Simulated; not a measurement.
**Ru(0001) + 2 layers Re(0001) / 5.0 Å vacuum / Ru(0001) under bias**

How does Ru(0001) + 2 layers Re(0001) / 5.0 Å vacuum / Ru(0001) conduct as the bias rises, and where does the voltage fall?

Program: an electronic-structure code. Level of theory: plane-wave DFT, PBE, PAW files; density and current solved under bias between two reservoirs (Landauer), atoms on ideal sites; PAW set soft_1. Results are calculated unless marked as measured.

## (1) The structure

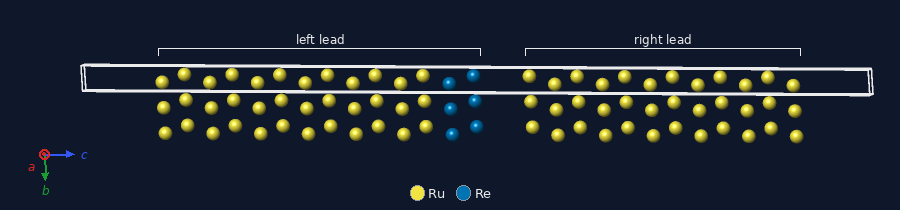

The starting structure, seen from the side, with the c axis across the page (ruthenium yellow, rhenium blue). 1×3×1 cells are drawn.

The cell holds 26 atoms: 24 Ru and 2 Re. Cell: a = 2.706 Å, b = 2.706 Å, c = 70.652 Å, α = 90.0°, β = 90.0°, γ = 120.0°. It derives from Ru and Re. Regions: left lead, 14 atoms (12 Ru and 2 Re); right lead, 12 atoms (12 Ru). Vacuum lies along c.

## (2) Current against voltage

The density is solved on a 8×8 mesh with one point along the slab's normal, since vacuum closes the cell; the transmission takes a finer 18×18 mesh, because tunnelling weighs small parts of the zone. The current is taken at 300 K, and the energy step of 0.036 eV resolves that Fermi function; the density is filled with the wider smearing of 0.1 eV, which the coarser mesh needs. The outer part of each lead acts as a reservoir. Both signs of the bias are run because the two electrodes differ.

input.yaml

```yaml
crystal:
  lattice:
    - [2.7058, 0.0, 0.0]
    - [-1.3529, 2.3432915376, 0.0]
    - [0.0, 0.0, 70.6523372908]
  atoms:
    - { symbol: Ru, position: [0.3333333333, 0.6666666667, 0.099076694] }
    - { symbol: Ru, position: [0.6666666667, 0.3333333333, 0.1293793008] }
    - { symbol: Ru, position: [0.3333333333, 0.6666666667, 0.1596819077] }
    - { symbol: Ru, position: [0.6666666667, 0.3333333333, 0.1899845145] }
    - { symbol: Ru, position: [0.3333333333, 0.6666666667, 0.2202871214] }
    - { symbol: Ru, position: [0.6666666667, 0.3333333333, 0.2505897282] }
    - { symbol: Ru, position: [0.3333333333, 0.6666666667, 0.2808923351] }
    - { symbol: Ru, position: [0.6666666667, 0.3333333333, 0.3111949419] }
    - { symbol: Ru, position: [0.3333333333, 0.6666666667, 0.3414975488] }
    - { symbol: Ru, position: [0.6666666667, 0.3333333333, 0.3718001556] }
    - { symbol: Ru, position: [0.3333333333, 0.6666666667, 0.4021027625] }
    - { symbol: Ru, position: [0.6666666667, 0.3333333333, 0.4324053693] }
    - { symbol: Re, position: [0.3333333333, 0.6666666667, 0.4639796364] }
    - { symbol: Re, position: [0.6666666667, 0.3333333333, 0.4968255636] }
    - { symbol: Ru, position: [0.6666666667, 0.3333333333, 0.5675946307] }
    - { symbol: Ru, position: [0.3333333333, 0.6666666667, 0.5978972375] }
    - { symbol: Ru, position: [0.6666666667, 0.3333333333, 0.6281998444] }
    - { symbol: Ru, position: [0.3333333333, 0.6666666667, 0.6585024512] }
    - { symbol: Ru, position: [0.6666666667, 0.3333333333, 0.6888050581] }
    - { symbol: Ru, position: [0.3333333333, 0.6666666667, 0.7191076649] }
    - { symbol: Ru, position: [0.6666666667, 0.3333333333, 0.7494102718] }
    - { symbol: Ru, position: [0.3333333333, 0.6666666667, 0.7797128786] }
    - { symbol: Ru, position: [0.6666666667, 0.3333333333, 0.8100154855] }
    - { symbol: Ru, position: [0.3333333333, 0.6666666667, 0.8403180923] }
    - { symbol: Ru, position: [0.6666666667, 0.3333333333, 0.8706206992] }
    - { symbol: Ru, position: [0.3333333333, 0.6666666667, 0.900923306] }
kpoints:
  mp_grid: { grid: [8, 8, 1] }
hamiltonian:
  xc: pbe
  pseudopotentials: { kind: paw, paw: { folder: soft_1 } }
scf:
  occupations: { method: fermi_dirac, width: 0.1 }
  max_iter: 80
output:
  current_voltage:
    leads: [[5, 7], [19, 21]]
    bias: [0.5, -0.5, 1.0, -1.0]
    kmesh: [18, 18]
    de: 0.036
    electrode_ends: [13, 14]
  write_potential: true
  write_density: true
  volumetric_format: npy
  elf: true
```

Started as:

```sh
$ dft run input.yaml --threads 4 --pin off --max-ram 15360MiB --backend cpu --events-out ev --progress --plain --runs-dir out
```

Numbers of over 12 decimals in the logs are rounded to 6 here.

The program printed:

```text
Engine: dft, aarch64-unknown-linux-gnu
Pseudopotentials: kind: paw
Pseudopotential: Ru, paw, valence charge 16, recommended cutoff 420 eV (normal), soft_1/Ru.paw
Pseudopotential: Re, paw, valence charge 15, recommended cutoff 420 eV (normal), soft_1/Re.paw
Functional definition: PBE
  parameter kappa = 0.804
  parameter beta = 0.066725
  exchange = pbe_x(kappa = kappa, mu = beta*pi^2/3)
  correlation = pbe_c(beta = beta)
Crystal: 26 atoms, lattice volume = 447.970 Å³
Basis set: ecut = 420 eV, 8883 PW (Γ)
Bands: 249, of which v1, the nominal top of the filled ones, is band 207 counted from 1 (206 counted from 0)
Symmetry: 6 space group operations
Space group: P3m1 (ITA 156), of the structure as read, at distance tolerance 7.7e-5 Å
k-points: 10 of 64 (time reversal used)
Non-local potential: Ru, projectors of the file, l = 0: 3, l = 1: 2, l = 2: 2, l = 3: 1
Non-local potential: Re, projectors of the file, l = 0: 3, l = 1: 2, l = 2: 2, l = 3: 1
PAW form: soft (Blöchl's): semilocal exchange-correlation on the pseudo side does not see the compensation charge
PAW one-centre angular grid: Ru, 590 points (default); XC on 64 Gauss nodes
PAW one-centre angular grid: Re, 590 points (default); XC on 64 Gauss nodes
Initial wavefunctions: pseudopotential atomic-orbital guess
Functional: x = pbe(κ = 0.804, μ = 0.219515), c = pbe(β = 0.066725)
SCF iter   1: F=—  HF=-162841.510607 eV  |F-HF|=—  |Δ(HF+E_count)|=         —  Δρ=1.11e-1  dr2=4.26e2  ethr=3.10e-3  ⟨swp⟩=6.8  Hψ=9199  notcnv=0  defer=16
preconditioner: auto → LDOS  [metal: Δε(μ)=0.042 eV  Ē_g=5.303 eV  σ=0.100 eV  W_gap=0.10  n_scr=90 (ndim 8)  ℏωp=25.2 eV  f_vac=0.179  D(μ)=18.72/eV (n_scr^D=138)  β→1.0]
SCF iter   2: F=—  HF=-162842.700469 eV  |F-HF|=—  |Δ(HF+E_count)|=    1.19e0  Δρ=1.18e-1  dr2=3.33e2  ethr=3.10e-3  ⟨swp⟩=3.6  Hψ=6754  notcnv=0  defer=21
SCF iter   3: F=—  HF=-162824.403087 eV  |F-HF|=—  |Δ(HF+E_count)|=    1.83e1  Δρ=7.22e-3  dr2=6.79e0  ethr=3.10e-3  ⟨swp⟩=2.6  Hψ=5417  notcnv=0  defer=37
SCF iter   4: F=—  HF=-162824.347015 eV  |F-HF|=—  |Δ(HF+E_count)|=   5.61e-2  Δρ=3.30e-3  dr2=7.10e-1  ethr=1.64e-3  ⟨swp⟩=2.4  Hψ=3786  notcnv=0  defer=32
SCF iter   5: F=—  HF=-162824.319521 eV  |F-HF|=—  |Δ(HF+E_count)|=   2.75e-2  Δρ=1.05e-3  dr2=3.21e-1  ethr=1.72e-4  ⟨swp⟩=2.0  Hψ=2844  notcnv=0  defer=32
SCF iter   6: F=—  HF=-162824.320329 eV  |F-HF|=—  |Δ(HF+E_count)|=   8.08e-4  Δρ=7.49e-4  dr2=5.07e-2  ethr=7.76e-5  ⟨swp⟩=1.8  Hψ=2531  notcnv=0  defer=32
SCF iter   7: F=—  HF=-162824.318436 eV  |F-HF|=—  |Δ(HF+E_count)|=   1.89e-3  Δρ=1.79e-4  dr2=2.39e-3  ethr=1.22e-5  ⟨swp⟩=2.0  Hψ=3505  notcnv=0  defer=32
SCF iter   8: F=—  HF=-162824.318450 eV  |F-HF|=—  |Δ(HF+E_count)|=   1.39e-5  Δρ=8.48e-5  dr2=1.83e-4  ethr=5.77e-7  ⟨swp⟩=2.0  Hψ=3561  notcnv=0  defer=32
SCF iter   9: F=—  HF=-162824.318433 eV  |F-HF|=—  |Δ(HF+E_count)|=   1.69e-5  Δρ=3.64e-5  dr2=7.44e-5  ethr=4.42e-8  ⟨swp⟩=2.0  Hψ=3321  notcnv=0  defer=32
SCF iter  10: F=—  HF=-162824.318983 eV  |F-HF|=—  |Δ(HF+E_count)|=   5.50e-4  Δρ=1.10e-5  dr2=3.07e-6  ethr=1.80e-8  ⟨swp⟩=1.6  Hψ=3031  notcnv=0  defer=32
SCF iter  11: F=—  HF=-162824.318984 eV  |F-HF|=—  |Δ(HF+E_count)|=   2.85e-7  Δρ=5.73e-6  dr2=7.29e-7  ethr=7.41e-10  ⟨swp⟩=2.0  Hψ=3658  notcnv=0  defer=32
SCF iter  12: F=-162824.318984 eV  HF=-162824.318984 eV  |F-HF|=4.98e-8  |Δ(HF+E_count)|=   4.11e-8  Δρ=2.16e-6  dr2=6.88e-8  ethr=2.42e-11  ⟨swp⟩=7.7  Hψ=8586  notcnv=0
SCF 1 converged in 12 iterations: F = -162824.318984 eV  dr2 = 6.88e-8
[...]
bias +0 V, iteration  1: dr2 2.65e-1 eV, mean Fermi level 17.5302 eV
bias +0 V, iteration  2: dr2 1.17e-2 eV, mean Fermi level 17.5321 eV
bias +0 V, iteration  3: dr2 1.60e-3 eV, mean Fermi level 17.5322 eV
bias +0 V, iteration  4: dr2 1.95e-4 eV, mean Fermi level 17.5329 eV
bias +0 V, iteration  5: dr2 8.89e-6 eV, mean Fermi level 17.5331 eV
bias +0 V, iteration  6: dr2 9.23e-7 eV, mean Fermi level 17.5331 eV
bias +0 V, iteration  7: dr2 1.66e-7 eV, mean Fermi level 17.5332 eV
bias +0 V, iteration  8: dr2 1.40e-8 eV, mean Fermi level 17.5332 eV
bias +0.5 V, iteration  1: dr2 7.92e2 eV, mean Fermi level 17.5315 eV
bias +0.5 V, iteration  2: dr2 1.67e2 eV, mean Fermi level 17.5230 eV
bias +0.5 V, iteration  3: dr2 1.05e0 eV, mean Fermi level 17.5197 eV
bias +0.5 V, iteration  4: dr2 1.56e-2 eV, mean Fermi level 17.5196 eV
bias +0.5 V, iteration  5: dr2 2.14e-3 eV, mean Fermi level 17.5200 eV
bias +0.5 V, iteration  6: dr2 7.89e-5 eV, mean Fermi level 17.5199 eV
[...]
bias -1 V, iteration  6: dr2 2.80e-4 eV, mean Fermi level 17.5741 eV
bias -1 V, iteration  7: dr2 1.08e-5 eV, mean Fermi level 17.5742 eV
bias -1 V, iteration  8: dr2 4.71e-6 eV, mean Fermi level 17.5743 eV
bias -1 V, iteration  9: dr2 4.82e-7 eV, mean Fermi level 17.5743 eV
bias -1 V, iteration 10: dr2 4.17e-8 eV, mean Fermi level 17.5743 eV
transmission: 197 of 1961 steps passed
transmission: 393 of 1961 steps passed
[...]
transmission: 1961 of 1961 steps passed
WARN: The output density's exchange-correlation potential varies sharply where the density is thin. Do not read a vacuum level from v_tot or v_xc, or from such a field of the output density. On a cell that repeats whose density bears no net charge and no dipole along the vacuum's axis use v_es (v_loc + v_h of the components); under efield.dipole_correction with no amplitude use v_es + v_field, which holds any externa [...]
SCF converged after 12 iterations
Free energy (F): -162824.318984 eV
Harris-Foulkes:  -162824.318984 eV  (|F-HF|=4.98e-8)
Internal energy: -162823.531305 eV  (E = F + TS)
E sigma→0 (E₀):  -162823.925144 eV
Entropy (-TS):   -0.787679 eV (-30.295 meV/atom)
Fermi energy:    17.524618 eV
--- Per-component energies (eV) ---
  E_band       = -3884.486943
  E_kinetic    = 12080.625313
  E_local      = -680963.049638  (includes V_loc(G=0)·N_el)
  E_nonlocal   = 10066.230118
  E_hartree    = 333916.827498
  E_xc         = -4788.058400
  E_vxc        = -5732.833264  (∫ρ·V_xc dr)
  E_paw        = -101446.213194  (= ΣΔE_a)
  E_vpaw       = -7169.187911  (= ΣTr[D̂ρ^β])
  E_aug_tail   = 0.015126  (compensation charges beyond the density's cutoff)
  E_ewald      = 268310.091872
  E_smearing   = -0.787679  (= −TS)
  E_closure    = -0.000000  (closes the sum)
  Σ components = -162824.318984   (vs F -162824.318984, Δ=0.00e0)
--- Band table (eV; the first three rows and the last of 10) ---
  k-point 0: bands = [... 203 lower, 16.3351, 16.4278, 16.5036, 16.5036, 16.5257, 16.5257, 16.7601, 16.8225, ... 38 higher]
  k-point 1: bands = [... 203 lower, 16.1154, 16.1621, 16.2169, 16.2520, 16.3476, 16.4187, 16.4392, 16.5292, ... 38 higher]
  k-point 2: bands = [... 203 lower, 16.8094, 16.8344, 16.8958, 16.9115, 16.9382, 17.0235, 17.0441, 17.0749, ... 38 higher]
  k-point 9: bands = [... 203 lower, 18.1846, 18.1869, 18.1995, 18.3727, 18.4410, 18.4463, 18.4749, 18.4820, ... 38 higher]
--- Current–voltage curve ---
  leads      : [5, 7] from 7.00 to 30.55 and [19, 21] from 40.10 to 63.65 Å, reservoirs outside 21.99 and 48.67
  electrodes : end at 35.10 and 40.10 Å
  density    : 418 bands, filled at a thermal energy of 1.000e-1 eV; current at 300 K
  bias (V)   current (A)   every other point   every other energy   edges, levels   drop (V)   electrons moved   misfit (meV)   iterations
        +0      0.0000e0            0.0000e0             0.0000e0        0.0000e0     +0.000            0.00e0           58.0   8
      +0.5     3.4920e-6           3.7412e-6            3.5111e-6       2.2262e-9     +0.464           6.72e-3           59.5   10
      -0.5    -2.6443e-6          -2.7598e-6           -2.6289e-6      3.5328e-10     -0.448          -5.01e-3           67.4   8
        +1     6.9018e-6           6.5075e-6            6.9093e-6       6.2584e-8     +0.928           1.20e-2           51.0   11
        -1    -4.8486e-6          -4.1445e-6           -4.7943e-6       1.8503e-8     -0.898          -1.09e-2           82.0   10
  At 0 V the conductance is 6.2500e-6 S, 9.8573e13 S/m².
```

The job ended after 23 min (4 threads of Arm Neoverse V1, shared host; peak memory 4.9 GiB).

The column dr2 measures how far the density is from self-consistency, as an energy; F and HF (Harris–Foulkes) agree once it is small.

Numbers from this step:

```
free energy                               : -162824.3190 eV
energy at zero smearing                   : -162823.9251 eV
Fermi energy                              : 17.52 eV
conductance at 0 V                        : 9.86e13 S/m²
conductance at 0 V per cell               : 0.08066 G₀
current at 0.5 V                          : 3.49e-6 A
voltage drop at 0.5 V                     : 0.4641 V
current at -0.5 V                         : -2.64e-6 A
voltage drop at -0.5 V                    : -0.4480 V
current at 1 V                            : 6.90e-6 A
voltage drop at 1 V                       : 0.9284 V
current at -1 V                           : -4.85e-6 A
voltage drop at -1 V                      : -0.8979 V
cell area                                 : 6.340 Å²
I/V at the lowest positive bias, per cell : 0.09014 G₀
```

Cell area 6.340 Å². Current through one cell, I against bias:

```csv
bias (V),"current through one cell, I (μA)"
-1.000,-4.85
-0.500,-2.64
0.000,0
0.500,3.49
1.000,6.90
```

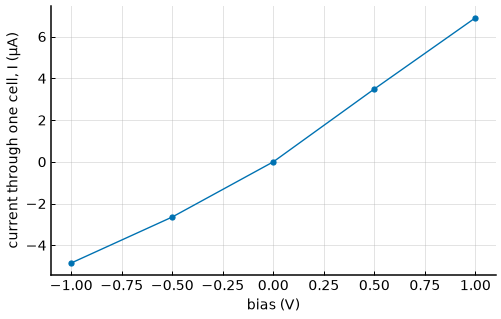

Current through one cell, I against bias.

Curves for up to five of the biases; the window between the two Fermi levels is ±V/2. Table of transmission per spin, zone mean by energy, zero at the mean Fermi level; read off at these points:

```csv
energy (eV),0 V,0.5 V,-0.5 V,1 V,-1 V
-0.792,-,-,-,0.0549,0.0375
-0.648,-,-,-,0.0934,0.0706
-0.504,-,0.0838,0.0730,0.0940,0.0584
-0.360,-,0.124,0.114,0.0949,0.0474
-0.252,0.0849,0.129,0.0841,0.0826,0.0635
-0.216,0.0785,0.125,0.0822,0.107,0.0855
-0.108,0.0869,0.106,0.0631,0.118,0.0691
-0.072,0.0857,0.102,0.0549,0.125,0.0616
0.000,0.0810,0.0794,0.0599,0.124,0.0720
0.072,0.0737,0.0634,0.0685,0.101,0.0634
0.216,0.0614,0.0727,0.0693,0.0667,0.0604
0.360,-,0.0700,0.0538,0.0539,0.0802
0.504,-,0.0740,0.0395,0.0518,0.0545
0.648,-,-,-,0.0507,0.0539
0.792,-,-,-,0.0559,0.0868
```

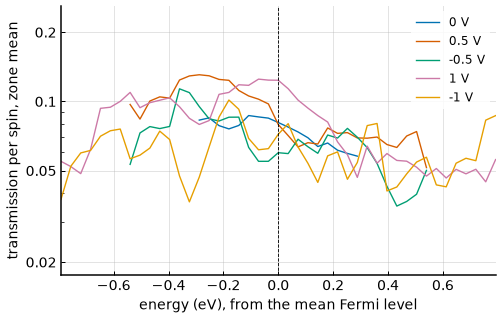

Transmission per spin, zone mean against energy.

Table of open channels of the leads at 0 V, zone mean by energy, zero at the Fermi level:

```csv
energy (eV),channels left,channels right
-0.288,1.34,1.34
-0.252,1.34,1.34
-0.216,1.38,1.38
-0.180,1.41,1.41
-0.144,1.52,1.49
-0.108,1.49,1.45
-0.072,1.45,1.45
-0.036,1.43,1.43
0.000,1.43,1.41
0.036,1.41,1.41
0.072,1.41,1.41
0.108,1.41,1.41
0.144,1.40,1.40
0.180,1.28,1.28
0.216,1.28,1.30
0.252,1.30,1.30
0.288,1.30,1.27
```

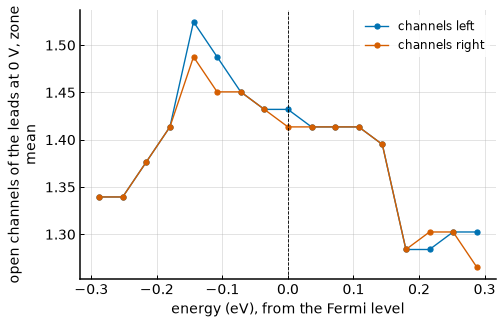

Open channels of the leads at 0 V, zone mean, plotted against energy.

The Hartree potential energy less that at 0 V, planar mean by z:

```csv
z (Å),0.5 V (eV),-0.5 V (eV),1 V (eV),-1 V (eV)
10,0.236,-0.233,0.476,-0.457
20,0.221,-0.220,0.446,-0.435
30,0.219,-0.203,0.422,-0.418
40,-0.252,0.249,-0.508,0.496
50,-0.247,0.239,-0.493,0.492
60,-0.262,0.266,-0.520,0.541
70,-0.0476,0.0478,-0.0881,0.103
```

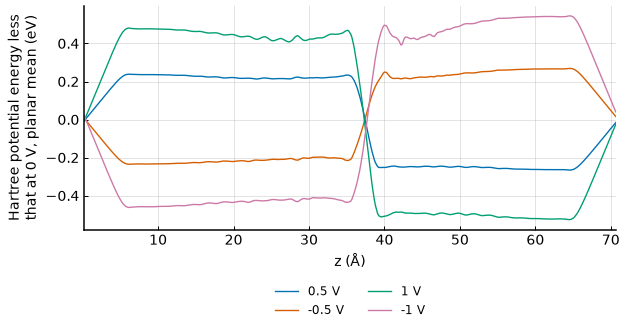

Hartree potential energy less that at 0 V, planar mean against z.

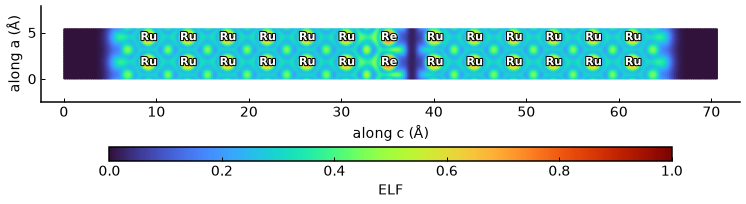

ELF in the ca plane at fractional y = 0.333, with atoms of Ru and Re within 0.2 Å of it. It is the smooth field of the valence electrons, not physical close to the nuclei.

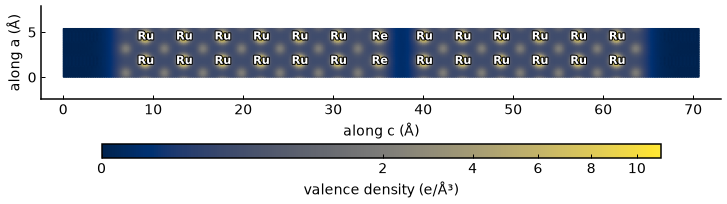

Valence density in the ca plane at fractional y = 0.333, with atoms of Ru and Re within 0.2 Å of it. It is the smooth field of the valence electrons, not physical close to the nuclei. The colour scale is stretched toward low values.

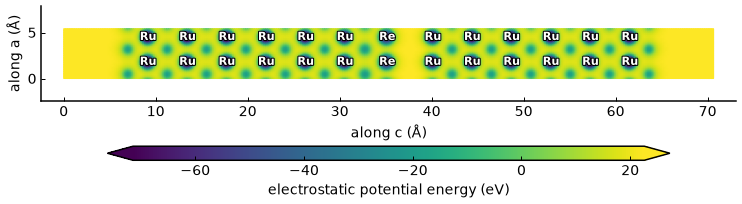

Electrostatic potential energy in the ca plane at fractional y = 0.333, with atoms of Ru and Re within 0.2 Å of it. With pseudopotentials it is smooth inside the atoms' cores, unlike the true potential.

The biased cycles converged, and the potential of a lead differs from one period to the next by at most 82 meV, more than the few hundredths of an eV wanted.

By hand: at 1 V the transmission averages 0.0892 per spin between −V/2 and V/2, so I ≈ G0 T V = 7.748×10⁻⁵ S × 0.0892 × 1 V = 6.9e-6 A, against 6.9e-6 A from the program's sum.

## (3) Differences of the sweep

This step: plane-wave DFT, PBE, PAW files; density and current solved under bias between two reservoirs (Landauer), differences of the sweep; PAW set soft_1.

dI/dV by differences against bias:

```csv
bias (V),dI/dV by differences (G0 a cell)
-0.750,0.0569
-0.250,0.0683
0.250,0.0901
0.750,0.0880
```

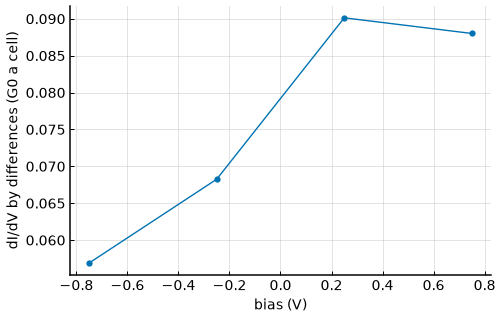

dI/dV by differences, plotted against bias.

Rectification, by row:

```csv
|V| (V),I(+V) / |I(-V)|
0.5,1.321
1,1.423
```

## (4) Results

```
conductance at 0 V        : 9.9e13 S/m²
current density at -1 V   : -7.65e13 A/m²
current density at -0.5 V : -4.17e13 A/m²
current density at 0.5 V  : 5.51e13 A/m²
current density at 1 V    : 1.09e14 A/m²
voltage drop at 1 V       : 0.928 V
```

**Reading.** The junction passes 1.1e14 A/m² at 1 V and has a conductance of 9.9e13 S/m² at 0 V. With 0.081 G0 per surface cell the junction lies between tunnelling and contact. 92.8 % of the bias falls between the cuts in the two leads at 1 V, the rest at the reservoirs. From 0.5 to 1 V in size, I/V changes by a factor of 0.99 on the positive branch (near linear) and 0.92 on the negative one (near linear). At ±1 V the current is 1.4 times larger when the lower lead has the higher Fermi level, and the half mesh gives the same sense (1.6). The leads' potential fails to repeat by up to 82 meV, more than the few hundredths of an eV wanted. On every other k-point the current differs by up to 15 % (at -1 V), so the mesh isn't converged. Spin-orbit coupling is left out, which matters for Re. Re(0001) is compressed by 2.0 % in plane to fit Ru(0001), at its own atomic volume.

[Logs are printed without paths, hosts, clocks, repeated set-up lines and the standing remarks that a program may print on its own settings, such as how far it seeks lower states.]

[Hosts, paths, dates, database ids (printed as entryN), source tags and the programs' standing remarks are cut or masked in the printed files.]
